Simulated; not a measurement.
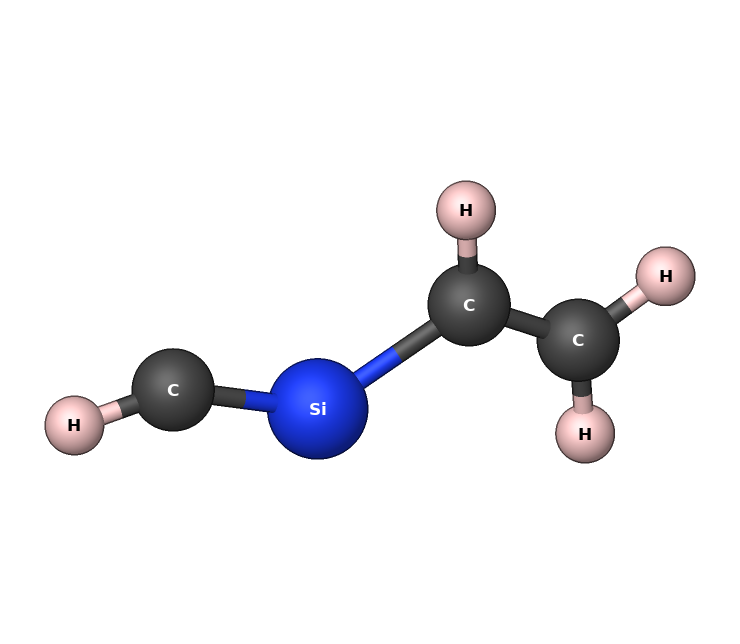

The picture shows a molecular structure as a ball-and-stick model.

The geometry was computed by an optimisation with PBE0-D4/def2-TZVP. No frequency run is at hand to confirm it as a minimum.

**Give the formula.**

C3H4Si, 8 atoms: 3 carbon, 4 hydrogen and 1 silicon.

**How many atoms are distinct by symmetry?**

8: 1 C, 1 Si, 1 C, 1 C, 1 H, 1 H, 1 H, 1 H.

**How many bonds of each kind are drawn?**

4 C–H, 2 C–Si, 1 C–C. Sticks follow a distance rule.

**Give the symmetry (Schoenflies symbol).**

Cs.

More results for the same structure follow; atom numbers are the same in all pictures, views and colours differ.

**Electronic properties**

No frequency run is at hand to confirm it as a minimum. Level of theory: RKS PBE0-D4/def2-TZVPP.

Computed properties:

- HOMO energy (Kohn–Sham orbital): −6.38 eV
- LUMO energy (Kohn–Sham orbital): −2.63 eV
- HOMO–LUMO gap: 3.75 eV
- dispersion correction: −13.0 kJ/mol

**Dipole moment**

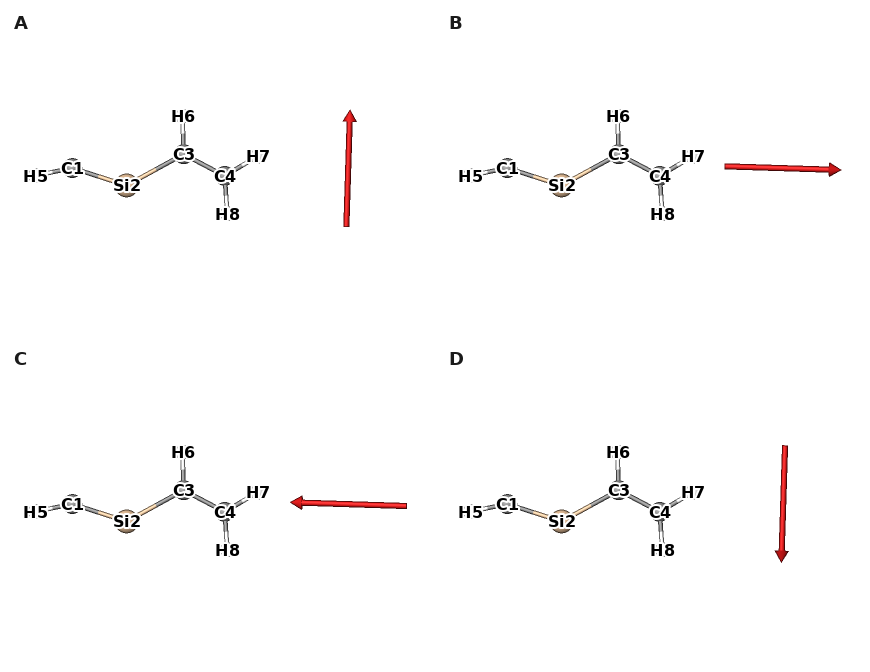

The same molecule four times, each with an arrow. No frequency run is at hand to confirm it as a minimum. Level of theory: RKS PBE0-D4/def2-TZVP.

**Which arrow points along the dipole moment, from the negative to the positive end?**

B. The dipole moment is 2.57 D; it points from the side of H5 to the side of H7 (the outermost atoms at the two ends).

**Charges**

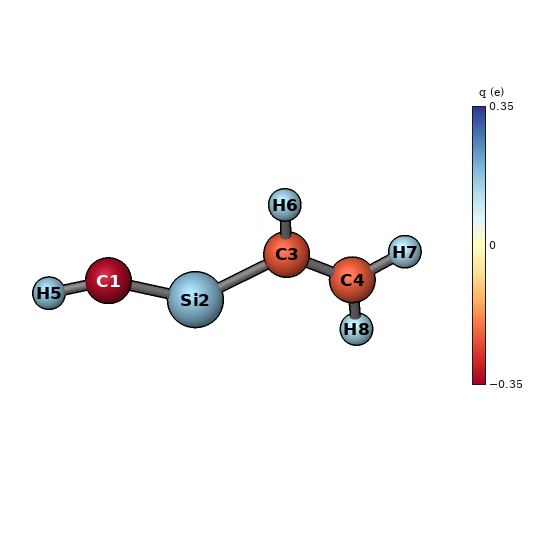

Atoms are coloured by their Mulliken charges. No frequency run is at hand to confirm it as a minimum. Method: RKS PBE0-D4/def2-TZVP.

**Which atom carries the highest charge (most positive or least negative)?**

Si2 (0.18 e).

**And the lowest?**

C1 (−0.33 e).

Give the Mulliken charges atom by atom.

```
atom  value (e)
  C1      −0.33
 Si2       0.18
  C3      −0.23
  C4      −0.23
  H5       0.17
  H6       0.16
  H7       0.14
  H8       0.14
```

Mulliken values depend strongly on the basis set and can even reverse the polarity of a bond.

Wall time of the runs with 8 atoms in the input: PBE0-D4/def2-TZVPP, 3.1 s; PBE0-D4/def2-TZVP, 27 s. They ran on 2 threads of Arm Neoverse V1. Launch command: `dft run in.yaml --threads 2 --pin off --events-out ev --progress --plain --max-ram 4352MiB`. The times give a sense of scale, and aren't a controlled comparison. The hosts were shared, and the program was a development build.
